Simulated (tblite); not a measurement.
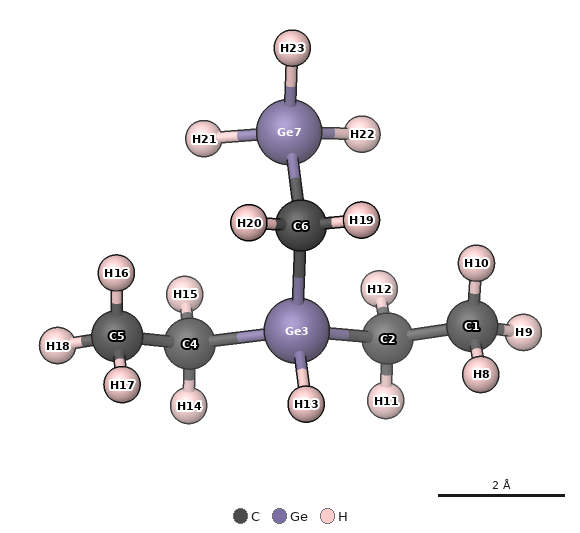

Starting structure of C5H16Ge2. The picture is a ball-and-stick view, seen at a tilt.

These are results of GFN2-xTB geometry optimisation, gas phase (tblite), not measurements.

```xyz
23

C    -1.4748   -2.5442   -0.1380
C    -1.1361   -1.3163   -0.9841
Ge   -0.7385    0.2092    0.1716
C    -0.2581    1.7370   -0.9645
C     0.0863    2.9401   -0.0966
C     0.6754   -0.2046    1.4236
Ge    2.3069   -0.6608    0.4588
H    -2.3553   -2.3197    0.5116
H    -1.7275   -3.3946   -0.8052
H    -0.6256   -2.8333    0.5038
H    -1.9860   -1.0685   -1.6411
H    -0.2452   -1.5431   -1.5992
H    -2.0291    0.5749    0.9794
H    -1.1082    1.9715   -1.6238
H     0.6122    1.4598   -1.5808
H     0.9680    2.7262    0.5452
H    -0.7733    3.2189    0.5440
H     0.3271    3.7967   -0.7629
H     0.3740   -1.0569    2.0673
H     0.8773    0.6787    2.0780
H     2.7444    0.5408   -0.4110
H     2.0480   -1.9017   -0.4287
H     3.4331   -0.9833    1.4943
```

Where does the relaxation end?

The largest moves after the best rigid fit, 0.19 Å, are those of H21 and H22. Largest moves by element: H 0.19 Å, Ge 0.11 Å, C 0.09 Å. Among the contacts that change: Ge7–H23 1.564 → 1.501 Å, Ge3–C6 1.933 → 1.988 Å, Ge7–H21 1.547 → 1.495 Å, Ge3–H13 1.566 → 1.528 Å. Among the angles between lasting bonds that change: Ge3–C4–C5 109.9° → 113.2°, H21–Ge7–H22 110.4° → 107.2°, H11–C2–H12 109.6° → 106.9°. After 73 geometry steps the energy has fallen by 24.9 kJ/mol. Cost: 1.1 s on 1 thread of Intel(R) Xeon(R) Processor @ 2.70GHz, with other jobs on the host.

History of the run:

```
step  E − E(0), kJ/mol
   0              0.00
   1            -10.60
   2            -16.45
   3            -18.25
   4            -20.05
   5            -20.74
   6            -21.43
   7            -21.89
   8            -22.41
   9            -22.78
  10            -23.02
  13            -23.47
  17            -23.96
  20            -24.21
  23            -24.29
  27            -24.38
  30            -24.42
  33            -24.48
  37            -24.57
  40            -24.63
  43            -24.69
  46            -24.71
  50            -24.73
  53            -24.74
  56            -24.76
  60            -24.78
  63            -24.81
  66            -24.82
  70            -24.84
  73            -24.85
```

Final geometry:

```xyz
23

C    -1.4785   -2.6161   -0.1835
C    -1.2093   -1.3503   -0.9837
Ge   -0.7807    0.2233    0.1587
C    -0.3092    1.7987   -0.9642
C     0.1284    3.0063   -0.1482
C     0.6748   -0.2010    1.4448
Ge    2.3529   -0.6744    0.5556
H    -2.2862   -2.4522    0.5277
H    -1.7604   -3.4385   -0.8394
H    -0.5908   -2.9133    0.3728
H    -2.0821   -1.1088   -1.5926
H    -0.3797   -1.5204   -1.6724
H    -2.0065    0.5680    1.0031
H    -1.1761    2.0614   -1.5730
H     0.4875    1.5120   -1.6531
H     1.0373    2.7829    0.4087
H    -0.6467    3.2852    0.5637
H     0.3253    3.8607   -0.7941
H     0.3578   -1.0249    2.0833
H     0.8384    0.6584    2.0940
H     2.8670    0.4361   -0.3032
H     2.2050   -1.8782   -0.3188
H     3.4267   -0.9883    1.5556
```

After the run, drawn alike:

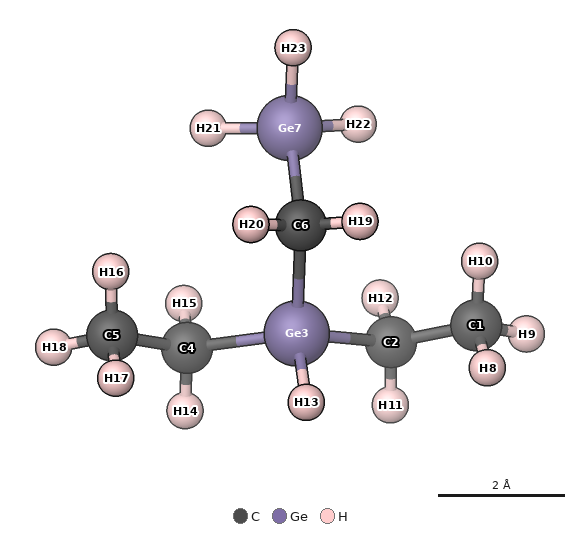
